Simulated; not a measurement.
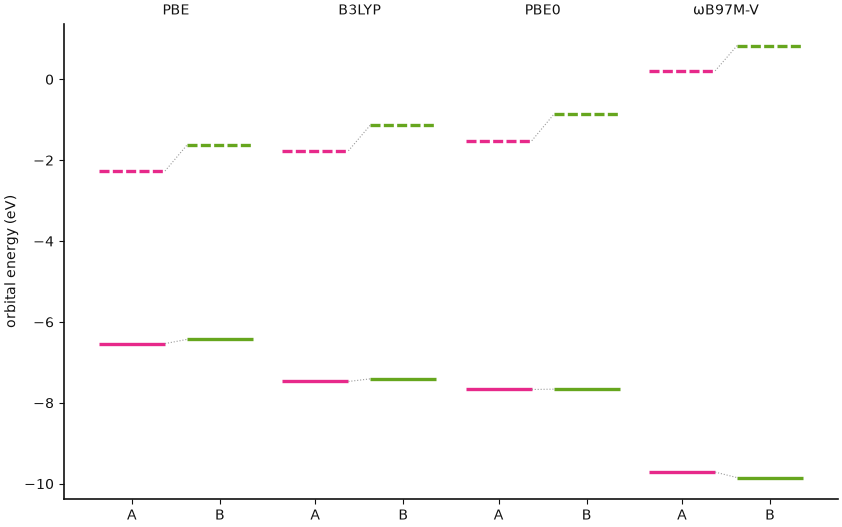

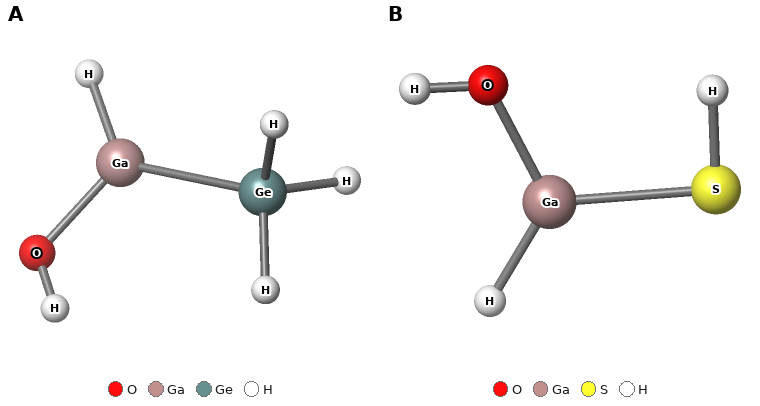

One change: A, GaGeH₅O (SMILES [OH][GaH][GeH3]), becomes B, GaH₃SO (SMILES [OH][GaH][SH]). GeH₃ on Ga is replaced by SH. HOMO (solid) and LUMO (dashed) computed in def2-TZVPP at PBE0-D4/def2-TZVP geometries, both minima by their frequencies, gas phase. Empty levels above zero depend strongly on the basis.

Question: What does the change do to HOMO and LUMO?

Answer: PBE: the HOMO rises by 0.10 eV, the LUMO rises by 0.64 eV, and the separation goes from 4.27 to 4.81 eV. B3LYP: the HOMO rises by 0.07 eV, the LUMO rises by 0.64 eV, and the separation goes from 5.70 to 6.28 eV. PBE0: the HOMO hardly moves, the LUMO rises by 0.65 eV, and the separation goes from 6.15 to 6.80 eV. ωB97M-V: the HOMO falls by 0.14 eV, the LUMO rises by 0.63 eV, and the separation goes from 9.92 to 10.69 eV.

Question: Do the functionals agree on the effect?

Answer: Not on every direction; the HOMO shift lies between −0.14 and 0.10 eV and the LUMO shift between 0.63 and 0.65 eV, while the separations themselves differ by up to 5.9 eV between functionals.
